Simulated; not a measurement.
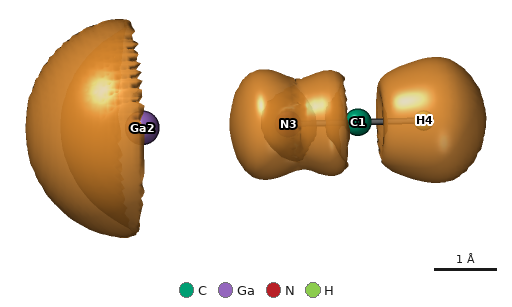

Figure 1: CHGaN (charge +1). Isosurface of the ELF at 0.75 (orange), seen from one side. Only the valence region is drawn (cores and ρ < 0.01 e/Å³ removed).

Geometry: PBE0-D3(BJ)/pcseg-1.

Computed with isolated molecule in a Gaussian basis; Kohn-Sham density functional theory, functional PBE0.

```json
{"atom": "C", "x (Å)": "0.0000", "y (Å)": "0.0000", "z (Å)": "-0.9023"}
{"atom": "Ga", "x (Å)": "0.0000", "y (Å)": "0.0000", "z (Å)": "2.6413"}
{"atom": "N", "x (Å)": "0.0000", "y (Å)": "0.0000", "z (Å)": "0.2461"}
{"atom": "H", "x (Å)": "0.0000", "y (Å)": "0.0000", "z (Å)": "-1.9851"}
```

Where are the electrons localised?

The ELF exceeds this value in one region around a hydrogen nucleus, one region on N in which the atom's valence shell and bonds are merged and one region wrapped around Ga (its valence shell).

Values along some short contacts:
C–N (1.15 Å): the ELF peaks at about 0.85 between the atoms: a multiple bond. Ga–N (2.40 Å): the ELF is about 0.25 at the midpoint.

The run behind this (4 atoms in its input) took 2.5 s on one thread of Intel Xeon 6975P-C (Granite Rapids). Command: `dft run input.yaml --threads 1 --pin off --max-ram 2610MiB --events-out events.jsonl --progress --plain --runs-dir runs`. The host was shared, and the program was a development build.
